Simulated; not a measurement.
```
CELL_PARAMETERS angstrom
0.00000 3.81298 3.81298
3.81298 0.00000 3.81298
3.81298 3.81298 0.00000
ATOMIC_POSITIONS crystal
Cm 0.75000 0.75000 0.75000
Cm 0.50000 0.50000 0.50000
Ir 0.12500 0.12500 0.12500
Ir 0.62500 0.12500 0.12500
Ir 0.12500 0.62500 0.12500
Ir 0.12500 0.12500 0.62500
```

Space group Fd-3m; started from the MgCu2 prototype; the SCF solution may not be the lowest one; no Hubbard U on the f states.

Method: DFT PBE, spin-orbit coupling, plane waves, PAW.

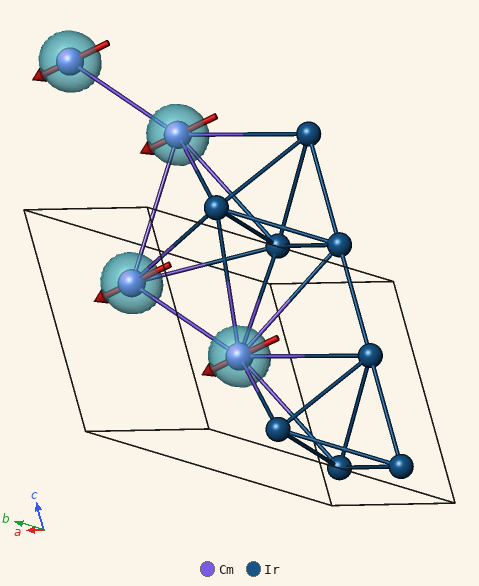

CmIr₂. Isosurface of the size of the magnetisation density at 1.5 e/Å³ (cyan), with the spin moments of the magnetic sites as arrows; seen at an oblique angle.

The density is the valence pseudo-density of a PAW calculation; it isn't the true density close to the nuclei.

Q: How are the spin moments arranged, and how large are they?

A: Spin moments: Cm 5.8 μB. All point the same way (ferromagnetic), along [1 1 −1] of the cell.

Cost: a run of the PBE single point with spin-orbit coupling behind this (6 atoms in its input) took 3.4 min of wall time on 4 threads of Arm Neoverse V2, with a peak memory of 2.3 GiB. The host was shared with other jobs. The program was a development build.
